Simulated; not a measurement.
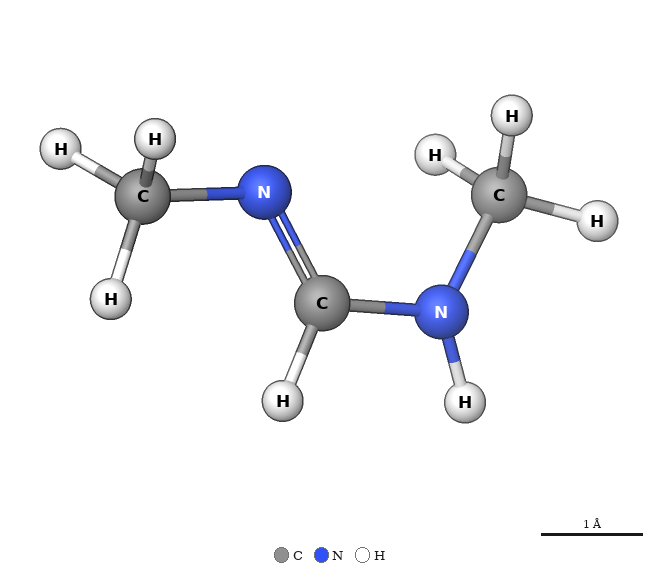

The picture shows the input geometry.

The calculation was set up as follows.

```yaml
crystal:
  periodic: [false, false, false]
  atoms:
    - {symbol: C, position_ang: [-1.942170, -0.387285, 1.036570]}
    - {symbol: N, position_ang: [-0.833887, -0.257897, 0.132764]}
    - {symbol: C, position_ang: [0.209110, 0.312881, 0.567265]}
    - {symbol: N, position_ang: [1.299368, 0.555289, -0.208797]}
    - {symbol: C, position_ang: [1.388209, 0.002545, -1.535587]}
    - {symbol: H, position_ang: [-2.227605, -1.439559, 1.132103]}
    - {symbol: H, position_ang: [-2.816106, 0.140341, 0.640786]}
    - {symbol: H, position_ang: [-1.737675, 0.004769, 2.045829]}
    - {symbol: H, position_ang: [0.308781, 0.685841, 1.597054]}
    - {symbol: H, position_ang: [2.156096, 0.754140, 0.274544]}
    - {symbol: H, position_ang: [1.398839, -1.093422, -1.530895]}
    - {symbol: H, position_ang: [0.523032, 0.316884, -2.120528]}
    - {symbol: H, position_ang: [2.294708, 0.370671, -2.016208]}
basis:
  gaussian: {orbitals: "6-31G*"}
hamiltonian: {xc: {name: BLYP}, dispersion: d4}
md: {timestep: 2 fs, n_steps: 30, ensemble: nvt_langevin, temperature: 300, initial_velocities: maxwell_boltzmann, friction: 0.01, seed: 618}
```

Command:

```sh
dft run in.yaml --threads 4 --pin off --events-out ev --progress --plain --max-ram 10444MiB
```

Output (its end):

```
mean field -6217.85977803 eV, -228.5021322260 hartree, gradient 2.3e-5 eV, S^2 0.000000; 1 other end points of the search recorded, 0 dependent functions left out
the calculation of the forces begins
reference -6217.86007189 eV, -228.5021430249 hartree; 20, 20 occupied and 71, 71 virtual orbitals, 1213 factors
md step    30: t =    60.00 fs  T =   210.3 K  F+E_penalty+E_count = -6218.33302811 eV  E_kin = 0.353412 eV  (52 SCF iters, 5 dispersion substeps)
Total energy: -6218.33332196 eV, -228.5195346444 hartree
Atom 0 at    -1.808607    -0.596095     1.215918 Å, force     0.398000    -1.074875    -1.172677 eV/Å
Atom 1 at    -0.831360    -0.216785     0.106988 Å, force    -1.344669    -0.491336     0.703970 eV/Å
Atom 2 at     0.335648     0.114529     0.517980 Å, force     0.413250     0.482765     0.843162 eV/Å
Atom 3 at     1.403529     0.509912    -0.278964 Å, force    -0.020536    -0.089585     0.312004 eV/Å
Atom 4 at     1.491139     0.183947    -1.742019 Å, force     0.380531     0.336796     1.380462 eV/Å
Atom 5 at    -2.260870    -1.600731     0.969775 Å, force     0.378956     0.558062     0.007348 eV/Å
Atom 6 at    -2.671255     0.068411     1.315366 Å, force    -0.038650     0.571526    -0.297642 eV/Å
Atom 7 at    -1.367724    -0.711699     2.219105 Å, force     0.381210     0.171059     0.144038 eV/Å
Atom 8 at     0.578359     0.188550     1.619419 Å, force     0.073875    -0.027660    -0.522532 eV/Å
Atom 9 at     2.255047     0.633814     0.290244 Å, force    -0.200486    -0.158634    -0.769561 eV/Å
Atom 10 at     1.283447    -0.897955    -1.850876 Å, force    -0.095830     0.235485    -0.436172 eV/Å
Atom 11 at     0.774738     0.827176    -2.286661 Å, force     0.093195    -0.374058    -0.074199 eV/Å
Atom 12 at     2.533670     0.421982    -2.045712 Å, force    -0.418847    -0.139544    -0.118199 eV/Å
Dipole moment:     0.488927     0.021423     0.124731 e Å
```

The run converged.

The run behind this (13 atoms in its input) took 45 s (wall time) on 4 threads of Intel Xeon Platinum 8375C. The host was shared, and the program was a development build.
